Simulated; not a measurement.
## Single-point calculation of C₂H₆FSi

C₂H₆FSi, multiplicity 2, SMILES [CH2][SiH](C)F, computed with HF/def2-SVP, UHF.

The geometry comes from this level: PBE0-D4/def2-TZVP.

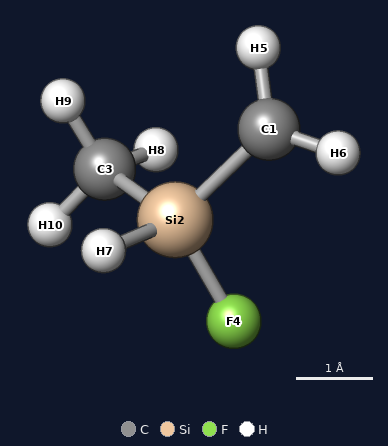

**Figure 1.** The input geometry (ball-and-stick view, seen at a tilt; atoms are numbered from 1 in the order of the input).

Input
```yaml
crystal:
  periodic: [false, false, false]
  atoms:
    - {symbol: C, position_ang: [-1.099600, 1.283300, -0.238500]}
    - {symbol: Si, position_ang: [-0.130700, -0.223700, -0.630300]}
    - {symbol: C, position_ang: [0.977300, -0.727100, 0.770800]}
    - {symbol: F, position_ang: [-1.162200, -1.414600, -0.944400]}
    - {symbol: H, position_ang: [-0.725600, 2.069700, 0.410500]}
    - {symbol: H, position_ang: [-2.076000, 1.479800, -0.671100]}
    - {symbol: H, position_ang: [0.663100, -0.034300, -1.876000]}
    - {symbol: H, position_ang: [0.402600, -0.917400, 1.680000]}
    - {symbol: H, position_ang: [1.700200, 0.065500, 0.983800]}
    - {symbol: H, position_ang: [1.534100, -1.632200, 0.518200]}
basis:
  gaussian: {orbitals: def2-SVP}
magnetization: {spin_polarized: true, initial_magnetization: 1}
hamiltonian: {xc: hf}
accuracy: high
output: {orbitals: {seedname: orbitals}}
```

Hardware: 1 thread of Arm Neoverse V2, 24 GiB of memory available, shared host.

Launch command:
```bash
dft run job.yaml --threads 1 --pin off --max-ram 2610MiB --events-out events.jsonl --progress --plain --runs-dir runs
```

Log
```
Functional definition: HF
  name "HF"
  exchange = exact_x
  correlation = 0
2070 factors; integrals over basis functions are off by at most 3.8e-9 eV
mean field evaluation 1: about -12715.9652 eV, gradient 2.3e1 eV
mean field evaluation 2: about -12716.0333 eV, gradient 2.3e1 eV
mean field evaluation 4: about -12718.7597 eV, gradient 2.6e0 eV
mean field evaluation 8: about -12718.8170 eV, gradient 3.3e-1 eV
mean field evaluation 16: about -12718.8193 eV, gradient 2.4e-8 eV
mean field -12718.81933337 eV, -467.4079893759 hartree, gradient 1.3e-8 eV, S^2 0.759519; 0 other end points of the search recorded, 0 dependent functions left out
reference -12718.81933337 eV, -467.4079893759 hartree; 21, 20 occupied and 69, 70 virtual orbitals, 2070 factors
Total energy: -12718.81933337 eV, -467.4079893759 hartree
```

Key numbers

| quantity | value |
| --- | --- |
| outcome | converged |
| total energy | −467.407989 hartree |
| basis functions | 90 |
| ⟨S²⟩ | 0.760 |
| SCF solution under orbital rotations | stable |
| HOMO (either spin) | −10.69 eV |
| LUMO (either spin) | 2.36 eV |
| wall time | 3.6 s |
| peak memory | 0.32 GiB |
